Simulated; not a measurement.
# Vibrational modes of BN

Two layers of BN. Drawn is one of the zone-centre modes. The arrows give direction and relative size of each atom's displacement. Modes computed with PBE+D3(BJ) by linear response (a plane-wave cutoff of 420 eV and 12 × 12 × 1 k-points).

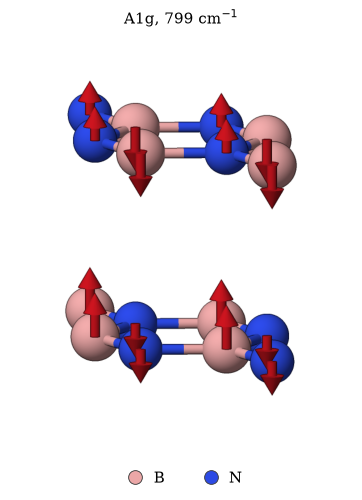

The A1g mode at 799 cm⁻¹: B has 56 % of the kinetic energy.

Measured cost: 12 s on 8 threads of Arm Neoverse V1, shared host (DFPT phonons, PBE+D3(BJ), BN, 4 atoms, k-mesh 12×12×1, cutoff 420 eV).
